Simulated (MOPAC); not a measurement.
**CH8B2Si2 (SMILES B1C[SiH2]B[SiH2]1): levels of theory compared**

Aim: a comparison of 6 runs (AM1, MNDO, PM3, PM6, PM6-D3H4, PM7) of CH8B2Si2. 

The results are computed with MOPAC 23.2.5.

5 further runs of the same task are left out: 4 that didn't finish, 1 set aside as unsound or not needed.

## (1) The structure to begin with

The species is CH8B2Si2 (13 atoms), meant as a singlet with charge 0. SMILES: `B1C[SiH2]B[SiH2]1`. Geometry: a rough force-field guess. This is one conformer, not always the lowest.

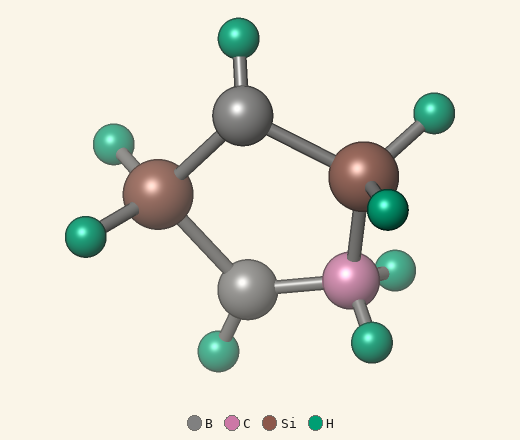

The structure, seen from a chosen angle (boron grey, carbon pink, silicon brown, hydrogen teal).

## (2) Energy and forces at AM1 (run 1)

File calc.mop:

```
AM1 DISP GRADIENTS BONDS 1SCF AUX(PRECISION=6) THREADS=1
gradient of CH8B2Si2

B -1.221500 1 0.156800 1 0.684900 1
C -0.579500 1 -1.233700 1 0.583100 1
Si 1.062800 1 -1.057900 1 -0.267700 1
B 1.275500 1 0.802500 1 -0.796600 1
Si -0.343300 1 1.702800 1 -0.135900 1
H -2.324600 1 0.351000 1 1.186400 1
H -1.191600 1 -1.913600 1 -0.002300 1
H -0.397600 1 -1.623500 1 1.598600 1
H 2.172900 1 -1.341400 1 0.747400 1
H 1.180500 1 -1.942300 1 -1.401900 1
H 1.521400 1 1.024500 1 -1.881500 1
H 0.041700 1 2.704000 1 0.925100 1
H -1.176200 1 2.336000 1 -1.225000 1
```

On the command line:

```
$ mopac calc.mop
```

calc.out:

```text
MOPAC v23.2.5
AM1 CALCULATION RESULTS
[...]
           Empirical Formula: C H8 B2 Si2  =    13 atoms
      MOLECULAR POINT GROUP   :   C1
[...]
     SCF FIELD WAS ACHIEVED
[...]
                              SUM =         57.13850 KCAL/MOL = FINAL HEAT OF FORMATION
          TOTAL ENERGY            =       -541.60230 EV
          ELECTRONIC ENERGY       =      -2089.03907 EV
          CORE-CORE REPULSION     =       1547.43678 EV
          COSMO AREA              =        148.43 SQUARE ANGSTROMS
          COSMO VOLUME            =        150.64 CUBIC ANGSTROMS
          GRADIENT NORM           =        142.45432          =       39.50972 PER ATOM
          IONIZATION POTENTIAL    =          9.432368 EV
          HOMO LUMO ENERGIES (EV) =         -9.432 -0.436
          NO. OF FILLED LEVELS    =         13
          MOLECULAR WEIGHT        =         97.8652         POINT GROUP:  C1
[...]
 DIPOLE           X         Y         Z       TOTAL
 POINT-CHG.     0.664    -0.383    -0.015     0.767
 HYBRID        -0.061    -0.117     0.347     0.371
 SUM            0.603    -0.500     0.332     0.851
[...]
 * JOB ENDED NORMALLY *
[...]
```

It took 0.04 s on 1 thread of Arm Neoverse N1, shared host.

## (3) Energy and gradient at MNDO (run 2)

File ch8b2si2.mop:

```
MNDO 1SCF BONDS DISP GRADIENTS AUX(PRECISION=6) THREADS=1
CH8B2Si2

B -1.221500 1 0.156800 1 0.684900 1
C -0.579500 1 -1.233700 1 0.583100 1
Si 1.062800 1 -1.057900 1 -0.267700 1
B 1.275500 1 0.802500 1 -0.796600 1
Si -0.343300 1 1.702800 1 -0.135900 1
H -2.324600 1 0.351000 1 1.186400 1
H -1.191600 1 -1.913600 1 -0.002300 1
H -0.397600 1 -1.623500 1 1.598600 1
H 2.172900 1 -1.341400 1 0.747400 1
H 1.180500 1 -1.942300 1 -1.401900 1
H 1.521400 1 1.024500 1 -1.881500 1
H 0.041700 1 2.704000 1 0.925100 1
H -1.176200 1 2.336000 1 -1.225000 1
```

On the command line:

```
$ mopac ch8b2si2.mop
```

ch8b2si2.out:

```text
MOPAC v23.2.5
MNDO CALCULATION RESULTS
[...]
           Empirical Formula: C H8 B2 Si2  =    13 atoms
      MOLECULAR POINT GROUP   :   C1
[...]
     SCF FIELD WAS ACHIEVED
[...]
                              SUM =         55.37528 KCAL/MOL = FINAL HEAT OF FORMATION
          TOTAL ENERGY            =       -554.31509 EV
          ELECTRONIC ENERGY       =      -2106.25241 EV
          CORE-CORE REPULSION     =       1551.93732 EV
          COSMO AREA              =        148.43 SQUARE ANGSTROMS
          COSMO VOLUME            =        150.64 CUBIC ANGSTROMS
          GRADIENT NORM           =        169.91378          =       47.12560 PER ATOM
          IONIZATION POTENTIAL    =          9.440090 EV
          HOMO LUMO ENERGIES (EV) =         -9.440 -0.863
          NO. OF FILLED LEVELS    =         13
          MOLECULAR WEIGHT        =         97.8652         POINT GROUP:  C1
[...]
 DIPOLE           X         Y         Z       TOTAL
 POINT-CHG.     0.231     0.112    -0.379     0.457
 HYBRID        -0.093    -0.362     0.302     0.480
 SUM            0.137    -0.250    -0.077     0.295
[...]
 * JOB ENDED NORMALLY *
[...]
```

It took 0.04 s on 1 thread of Arm Neoverse N1, shared host.

Runs 3 to 5 aren't shown in full; the table further down has their settings and results.

## (4) Energy and gradient at PM7 (run 6)

File job.mop:

```
PM7 1SCF DISP GRADIENTS BONDS AUX(PRECISION=9) THREADS=1
CH8B2Si2, PM7

B -1.221500 1 0.156800 1 0.684900 1
C -0.579500 1 -1.233700 1 0.583100 1
Si 1.062800 1 -1.057900 1 -0.267700 1
B 1.275500 1 0.802500 1 -0.796600 1
Si -0.343300 1 1.702800 1 -0.135900 1
H -2.324600 1 0.351000 1 1.186400 1
H -1.191600 1 -1.913600 1 -0.002300 1
H -0.397600 1 -1.623500 1 1.598600 1
H 2.172900 1 -1.341400 1 0.747400 1
H 1.180500 1 -1.942300 1 -1.401900 1
H 1.521400 1 1.024500 1 -1.881500 1
H 0.041700 1 2.704000 1 0.925100 1
H -1.176200 1 2.336000 1 -1.225000 1
```

On the command line:

```
$ mopac job.mop
```

job.out:

```text
MOPAC v23.2.5
PM7 CALCULATION RESULTS
[...]
           Empirical Formula: C H8 B2 Si2  =    13 atoms
      MOLECULAR POINT GROUP   :   C1
[...]
     SCF FIELD WAS ACHIEVED
[...]
                              SUM =         49.37709 KCAL/MOL = FINAL HEAT OF FORMATION
          TOTAL ENERGY            =       -544.39159 EV
          ELECTRONIC ENERGY       =      -2039.26215 EV
          CORE-CORE REPULSION     =       1494.87057 EV
          COSMO AREA              =        148.43 SQUARE ANGSTROMS
          COSMO VOLUME            =        150.64 CUBIC ANGSTROMS
          GRADIENT NORM           =        114.00535          =       31.61940 PER ATOM
          IONIZATION POTENTIAL    =          9.650145 EV
          HOMO LUMO ENERGIES (EV) =         -9.650 -1.064
          NO. OF FILLED LEVELS    =         13
          MOLECULAR WEIGHT        =         97.8652         POINT GROUP:  C1
[...]
 DIPOLE           X         Y         Z       TOTAL
 POINT-CHG.    -0.368     0.080     0.110     0.392
 HYBRID         0.322    -0.223     0.569     0.691
 SUM           -0.045    -0.143     0.679     0.695
[...]
 * JOB ENDED NORMALLY *
[...]
```

It took 0.04 s on 1 thread of Arm Neoverse N1, shared host.

## (5) All runs side by side

```csv
run,level,heat of formation (kcal/mol),dipole moment (D),HOMO energy (eV),LUMO energy (eV),wall time
1,AM1,57.14,0.85,-9.43,-0.44,0.04 s
2,MNDO,55.38,0.29,-9.44,-0.86,0.04 s
3,PM3,60.15,0.72,-9.59,0.24,0.04 s
4,PM6,146.61,0.78,-8.14,-1.69,0.04 s
5,PM6-D3H4,147.26,0.78,-8.14,-1.69,0.06 s
6,PM7,49.38,0.70,-9.65,-1.06,0.04 s
```

## (6) What came out

| quantity | value |
| --- | --- |
| run 6: total energy | -20.00602 Eh |
| run 6: dipole moment | 0.70 D |
| run 6: HOMO energy | -9.65 eV |
| run 6: LUMO energy | -1.06 eV |
| run 6: HOMO–LUMO gap | 8.59 eV |
| run 6: dispersion energy | -2.46 kJ/mol |
| run 6: heat of formation at this unrelaxed shape | 49.4 kcal/mol |
| run 6: largest force on an atom | 2.243 eV/Å |

In words: The dipole moment (its size) runs from 0.29 D (MNDO) to 0.85 D (AM1). The HOMO–LUMO gap runs from 6.45 eV (PM6) to 9.83 eV (PM3). Force-field and semi-empirical energies have zeros of their own, so their totals don't compare. All runs together took 0.26 s, the longest 0.06 s.
